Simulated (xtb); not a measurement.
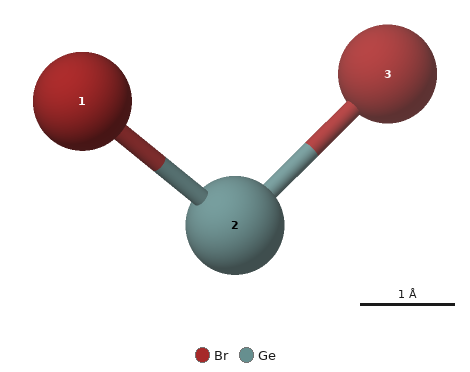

**Figure 1.** The input geometry (ball-and-stick view, seen at a tilt; atoms are numbered from 1 in the order of the input). Sticks mark near contacts. Bond lengths as drawn: Br–Ge 2.36 Å.

GeBr₂: molecular dynamics

- system: GeBr₂, SMILES [Br][Ge][Br]
- method: GFN2-xTB (xtb 6.7.1)

The geometry was optimised with GFN2-xTB.

The program's output
```
* xtb version 6.7.1
   ID    Z sym.   atoms
    1   35 Br     1, 3
    2   32 Ge     2

           -------------------------------------------------
          |                Calculation Setup                |
           -------------------------------------------------

          program call               : xtb struc.xyz --input input.inp --uhf 0 --md
          coordinate file            : struc.xyz
          omp threads                :                     1

           -------------------------------------------------
          |                 G F N 2 - x T B                 |
           -------------------------------------------------

      * Hamiltonian:
        H0-scaling (s, p, d)           1.850000    2.230000    2.230000
        zeta-weighting                 0.500000
      * Dispersion:
        s8                             2.700000
        a1                             0.520000
        a2                             5.000000
        s9                             5.000000
      * Repulsion:
        kExp                           1.500000    1.000000
        rExp                           1.000000
      * Coulomb:
        alpha                          2.000000
        third order                    shell-resolved
        anisotropic                    true
        a3                             3.000000
        a5                             4.000000
        cn-shift                       1.200000
        cn-exp                         4.000000
        max-rad                        5.000000

          ...................................................
          :                      SETUP                      :
          :.................................................:
          :  # basis functions                  30          :
          :  # atomic orbitals                  27          :
          :  # shells                            9          :
          :  # electrons                        18          :
          :  max. iterations                   250          :
          :  Hamiltonian                  GFN2-xTB          :
          :  restarted?                      false          :
          :  GBSA solvation                  false          :
          :  PC potential                    false          :
          :  electronic temp.          300.0000000     K    :
          :  accuracy                    1.0000000          :
          :  -> integral cutoff          0.2500000E+02      :
          :  -> integral neglect         0.1000000E-07      :
          :  -> SCF convergence          0.1000000E-05 Eh   :
          :  -> wf. convergence          0.1000000E-03 e    :
          :  Broyden damping             0.4000000          :
          :  net charge                          0          :
          :  unpaired electrons                  0          :
          ...................................................

 iter      E             dE          RMSdq      gap      omega  full diag
   1     -9.8037118 -0.980371E+01  0.306E+01    1.38       0.0  T
   2     -9.7224348  0.812770E-01  0.238E+01    5.23       1.0  T
   3    -10.2370848 -0.514650E+00  0.124E+01    3.04       1.0  T
   4     -9.9505709  0.286514E+00  0.204E+01    1.67       1.0  T
   5    -10.2124109 -0.261840E+00  0.380E+00    3.74       1.0  T
   6    -10.2348462 -0.224353E-01  0.170E+00    3.46       1.0  T
   7    -10.2400347 -0.518845E-02  0.306E-01    3.31       1.0  T
   8    -10.2399896  0.450564E-04  0.219E-01    3.28       1.0  T
   9    -10.2399763  0.133453E-04  0.171E-01    3.27       1.0  T
  10    -10.2400562 -0.799066E-04  0.669E-02    3.30       1.0  T
  11    -10.2400625 -0.631643E-05  0.269E-02    3.30       2.1  T
  12    -10.2400644 -0.187702E-05  0.800E-03    3.31       7.2  T
  13    -10.2400643  0.248536E-07  0.557E-03    3.31      10.4  T
  14    -10.2400644 -0.555564E-07  0.327E-03    3.31      17.7  T
  15    -10.2400644 -0.272257E-07  0.366E-04    3.31     157.9  T
  16    -10.2400644 -0.330083E-09  0.814E-05    3.31     709.1  T

   *** convergence criteria satisfied after 16 iterations ***

         #    Occupation            Energy/Eh            Energy/eV
      -------------------------------------------------------------
         1        2.0000           -0.8478693             -23.0717
       ...           ...                  ...                  ...
         3        2.0000           -0.6773386             -18.4313
         4        2.0000           -0.4693643             -12.7721
         5        2.0000           -0.4532094             -12.3325
         6        2.0000           -0.4450139             -12.1094
         7        2.0000           -0.4369679             -11.8905
         8        2.0000           -0.4282763             -11.6540
         9        2.0000           -0.4280177             -11.6470 (HOMO)
        10                         -0.3064784              -8.3397 (LUMO)
        11                         -0.2122227              -5.7749
        12                         -0.2082648              -5.6672
        13                         -0.0318260              -0.8660
        14                         -0.0161756              -0.4402
       ...                                ...                  ...
        27                          1.3600771              37.0096
      -------------------------------------------------------------
                  HL-Gap            0.1215393 Eh            3.3073 eV
             Fermi-level           -0.3672480 Eh           -9.9933 eV

 SCC (total)                   0 d,  0 h,  0 min,  0.008 sec
 SCC setup                      ...        0 min,  0.000 sec (  1.583%)
 Dispersion                     ...        0 min,  0.000 sec (  0.344%)
 classical contributions        ...        0 min,  0.000 sec (  0.184%)
 integral evaluation            ...        0 min,  0.001 sec ( 16.119%)
 iterations                     ...        0 min,  0.005 sec ( 59.060%)
 molecular gradient             ...        0 min,  0.002 sec ( 21.132%)
 printout                       ...        0 min,  0.000 sec (  1.392%)

         :::::::::::::::::::::::::::::::::::::::::::::::::::::
         ::                     SUMMARY                     ::
         :::::::::::::::::::::::::::::::::::::::::::::::::::::
         :: total energy             -10.235752200482 Eh    ::
         :: gradient norm              0.000001397370 Eh/a0 ::
         :: HOMO-LUMO gap              3.307252254665 eV    ::
         ::.................................................::
         :: SCC energy               -10.240064367169 Eh    ::
         :: -> isotropic ES           -0.012344216678 Eh    ::
         :: -> anisotropic ES          0.005013251495 Eh    ::
         :: -> anisotropic XC         -0.014890918126 Eh    ::
         :: -> dispersion             -0.002695451680 Eh    ::
         :: repulsion energy           0.004312166687 Eh    ::
         :: add. restraining           0.000000000000 Eh    ::
         :: total charge               0.000000000000 e     ::
         :::::::::::::::::::::::::::::::::::::::::::::::::::::

           -------------------------------------------------
          |                Property Printout                |
           -------------------------------------------------

    * Orbital Energies and Occupations

         #    Occupation            Energy/Eh            Energy/eV
      -------------------------------------------------------------
         1        2.0000           -0.8478693             -23.0717
         2        2.0000           -0.8411836             -22.8898
         3        2.0000           -0.6773386             -18.4313
         4        2.0000           -0.4693643             -12.7721
         5        2.0000           -0.4532094             -12.3325
         6        2.0000           -0.4450139             -12.1094
         7        2.0000           -0.4369679             -11.8905
         8        2.0000           -0.4282763             -11.6540
         9        2.0000           -0.4280177             -11.6470 (HOMO)
        10                         -0.3064784              -8.3397 (LUMO)
        11                         -0.2122227              -5.7749
        12                         -0.2082648              -5.6672
        13                         -0.0318260              -0.8660
        14                         -0.0161756              -0.4402
        15                          0.0066973               0.1822
        16                          0.0176599               0.4805
        17                          0.0254353               0.6921
        18                          0.0282325               0.7682
        19                          0.0300669               0.8182
        20                          0.0335141               0.9120
       ...                                ...                  ...
        27                          1.3600771              37.0096
      -------------------------------------------------------------
                  HL-Gap            0.1215393 Eh            3.3073 eV
             Fermi-level           -0.3672480 Eh           -9.9933 eV

     #   Z          covCN         q      C6AA      α(0)
     1  35 Br       0.853    -0.201   190.439    22.250
     2  32 Ge       1.670     0.403   246.287    32.821
     3  35 Br       0.853    -0.201   190.439    22.250

 Mol. C6AA /au·bohr⁶  :       1850.232646
 Mol. C8AA /au·bohr⁸  :     135118.110135
 Mol. α(0) /au        :         77.320304

Wiberg/Mayer (AO) data.
largest (>0.10) Wiberg bond orders for each atom

 ---------------------------------------------------------------------------
     #   Z sym  total        # sym  WBO       # sym  WBO       # sym  WBO
 ---------------------------------------------------------------------------
     1  35 Br   1.351 --     2 Ge   1.320
     2  32 Ge   2.640 --     1 Br   1.320     3 Br   1.320
     3  35 Br   1.351 --     2 Ge   1.320
 ---------------------------------------------------------------------------

Topologies differ in total number of bonds
Writing topology from bond orders to xtbtopo.mol

molecular dipole:
                 x           y           z       tot (Debye)
 q only:       -1.033      -0.413       0.275
   full:       -2.279      -0.912       0.606       6.427
molecular quadrupole (traceless):
                xx          xy          yy          xz          yz          zz
 q only:        1.999       3.129      -3.740      -0.827       0.917       1.741
  q+dip:        4.068       8.058     -10.370      -1.612       3.086       6.301
   full:        2.909       8.221     -11.426      -1.049       3.980       8.518

           -------------------------------------------------
          | TOTAL ENERGY              -10.235752200482 Eh   |
          | GRADIENT NORM               0.000001397370 Eh/α |
          | HOMO-LUMO GAP               3.307252254665 eV   |
           -------------------------------------------------
           -------------------------------------------------
          |               Molecular Dynamics                |
           -------------------------------------------------
 trajectories on xtb.trj or xtb.trj.<n>

 MD time /ps        :    0.20
 dt /fs             :    0.25
 SCC accuracy       :    2.00
 temperature /K     :  300.00
 max steps          :   800
 block length (av.) :  5000
 dumpstep(trj) /fs  :   20.00    80
 dumpstep(coords)/fs: 1000.00  4000
 H atoms mass (amu) :     1
 # deg. of freedom  :     9
 SHAKE off
         time (ps)    <Epot>      Ekin   <T>   T     Etot       error
      0    0.00      0.00000   0.0086    0.    0.   -10.22720    0.0000
    200    0.05    -10.18377   0.0009   67.   63.   -10.23377    0.0001
    400    0.10    -10.20918   0.0001   68.    5.   -10.23376    0.0000
    600    0.15    -10.21771   0.0006   70.   40.   -10.23374    0.0000
 average properties
 Epot               :  -10.221991919251753
 Epot (accurate SCC):  -10.234760558206977
 Ekin               :   1.0227567565990268E-003
 Etot               :  -10.220969162495155
 T                  :   71.769187687575197
 normal exit of md()

------------------------------------------------------------------------
------------------------------------------------------------------------
 total:
 *  cpu-time:     0 d,  0 h,  0 min,  3.057 sec
 * ratio c/w:     0.999 speedup
 SCF:
 *  cpu-time:     0 d,  0 h,  0 min,  0.008 sec
 * ratio c/w:     0.977 speedup
 MD:
 *  cpu-time:     0 d,  0 h,  0 min,  3.034 sec
 * ratio c/w:     0.999 speedup
```

Standard error
```
normal termination of xtb
```

Trajectory as extended XYZ (Å, eV, eV/Å), 10 frames, from step=0 to step=9
```
3
Properties=species:S:1:pos:R:3 step=0 time_fs=0.0 energy=-278.52901
Br   -0.2828    1.8196   -0.4198
Ge   -0.9047   -0.3619    0.2408
Br    1.1876   -1.4577    0.1790
3
Properties=species:S:1:pos:R:3 step=1 time_fs=20.0 energy=-278.49858
Br   -0.2853    1.8687   -0.4312
Ge   -0.9093   -0.3947    0.2503
Br    1.1924   -1.4776    0.1824
3
Properties=species:S:1:pos:R:3 step=2 time_fs=40.0 energy=-278.48500
Br   -0.2951    1.8885   -0.4347
Ge   -0.8991   -0.3982    0.2495
Br    1.1929   -1.4942    0.1866
3
Properties=species:S:1:pos:R:3 step=3 time_fs=60.0 energy=-278.51529
Br   -0.3125    1.8732   -0.4279
Ge   -0.8757   -0.3674    0.2378
Br    1.1890   -1.5069    0.1905
3
Properties=species:S:1:pos:R:3 step=4 time_fs=80.0 energy=-278.50224
Br   -0.3296    1.8419   -0.4171
Ge   -0.8542   -0.3233    0.2230
Br    1.1866   -1.5156    0.1931
3
Properties=species:S:1:pos:R:3 step=5 time_fs=100.0 energy=-278.47690
Br   -0.3346    1.8294   -0.4131
Ge   -0.8523   -0.3051    0.2180
Br    1.1898   -1.5197    0.1936
3
Properties=species:S:1:pos:R:3 step=6 time_fs=120.0 energy=-278.51487
Br   -0.3232    1.8506   -0.4204
Ge   -0.8720   -0.3315    0.2280
Br    1.1963   -1.5169    0.1918
3
Properties=species:S:1:pos:R:3 step=7 time_fs=140.0 energy=-278.50527
Br   -0.3040    1.8791   -0.4309
Ge   -0.8959   -0.3753    0.2431
Br    1.1988   -1.5057    0.1886
3
Properties=species:S:1:pos:R:3 step=8 time_fs=160.0 energy=-278.48481
Br   -0.2885    1.8830   -0.4344
Ge   -0.9059   -0.4004    0.2512
Br    1.1925   -1.4867    0.1847
3
Properties=species:S:1:pos:R:3 step=9 time_fs=180.0 energy=-278.51231
Br   -0.2818    1.8517   -0.4275
Ge   -0.9007   -0.3906    0.2478
Br    1.1810   -1.4643    0.1809
```

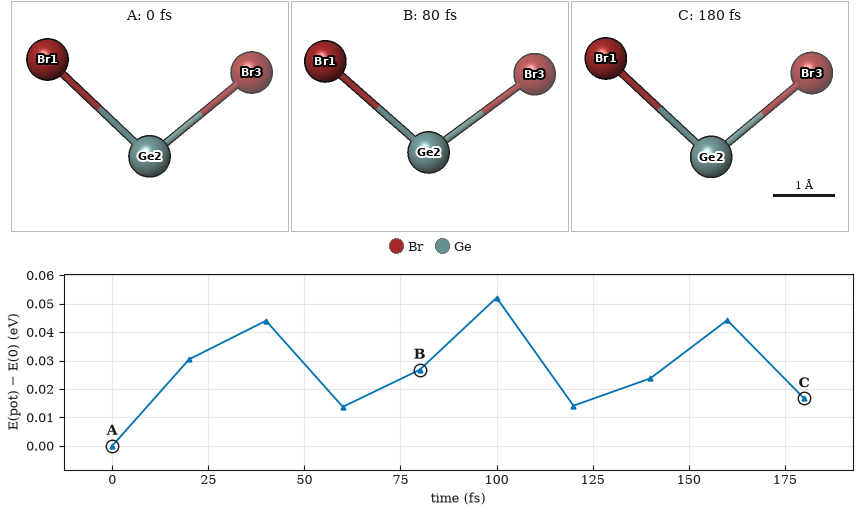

**Figure 2.** Frames of the molecular dynamics (ball-and-stick, seen at a tilt) above the curves, on which the letters mark them. The trajectory kept here has 10 frames over 180 fs. The potential energy ends 0.017 eV above its first value. After an unweighted best fit of the last frame on the first, the root-mean-square displacement is 0.03 Å.

This output came from the following input.

The input (struc.xyz)
```
3

Br    -0.282847     1.819631    -0.419776
Ge    -0.904736    -0.361932     0.240764
Br     1.187582    -1.457698     0.179012
```

File input.inp
```
$md
   temp=300
   time=0.2
   step=0.25
   dump=20
   hmass=1
   shake=0
   nvt=false
$end
```

Launch command:
```bash
xtb struc.xyz --input input.inp --uhf 0 --md > struc.out 2> xtb.err
```

Results in brief

| quantity | value |
| --- | --- |
| outcome | finished |
| trajectory | 10 frames kept, 180 fs |
| electrons treated | 18 |
| potential energy (first step) | −10.235752 hartree |
| dispersion energy (first step) | −0.002695 hartree |
| basis functions (first step) | 30 |
| hardware | 1 thread of Intel Xeon @ 2.70GHz, 189 GiB of memory available, shared host |
| wall time | 3.1 s |
| peak memory | 0.071 GiB |

Remarks

Settings chosen away from the usual ones: method = gfn2-xtb; task = md; geo = {"prev": "A"}; x = {"md_temperature": 300, "md_time": 0.2, "time_step": 0.25, "md_dump": 20, "hydrogen_mass": 1, "shake": 0, "nvt": "false"}. So short a trajectory is not equilibrated.
